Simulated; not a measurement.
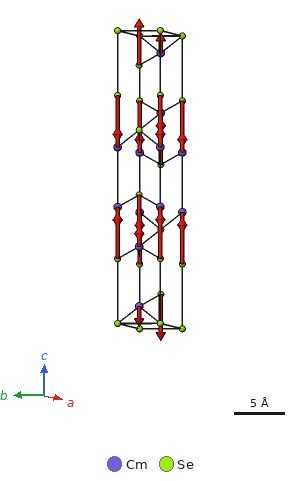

A relaxation of solid Cm2Se3 (built on the Bi2Te3 type) (coarse preliminary run). The starting structure is drawn; red arrows show the displacements (the part carried along by the change of the cell is left out), 50 times their true length.

Style: ball-and-stick. Shown: the conventional cell (3 times the calculation's cell), from a free direction. Lengths and directions refer to the drawn axes.

Case: volume 31.282 Å^3/atom.

Theory: DFT PBE, scalar-relativistic, plane waves, PAW. Settings: plane-wave cutoff 420 eV; k-point mesh 6 × 6 × 6; occupations gaussian; smearing width 0.05 eV; collinear spin; cell relaxed at fixed volume; force threshold 0.04 eV/Å; at most 40 steps.

Question: Which element moves most?

Answer: Selenium: up to 0.095 Å, against 0.043 Å for curium.

Question: What did the optimiser do to the structure, and how much energy did it gain?

Answer: After 1 accepted move (3 points after the start) the energy has fallen by 28.6 meV per cell of the calculation. Largest force component: 0.32 eV/Å at the start, 0.014 eV/Å at the end. Pressure: −1.07 GPa at the start and 0.30 GPa at the end. The line search rejected the trial step at point 1 of the run. At 1 point the geometry stayed and the basis and grid were re-selected for the new cell (energy shift of less than 0.05 meV per cell of the calculation at most each time). The largest moves relative to the cell, 0.095 Å, are those of Se atoms. By element the largest moves are Se 0.095 Å, Cm 0.043 Å. The drawn cell changes at constant volume: a = b 4.277 → 4.251 Å (−0.6 %), c 29.620 → 29.982 Å (+1.2 %). Near-neighbour distances that change, for instance: Cm–Se 2.842 → 2.811 Å, Cm–Se 3.121 → 3.098 Å. The space group stays R-3m (No. 166). The run may lie on a higher electronic state than the lowest, so the end point isn't shown to be the ground-state structure.

Run time: the PBE fixed-volume relaxation behind this (5 atoms in its input) needed 2.9 min of wall time on 4 threads (processor not recorded). The program was a development build.
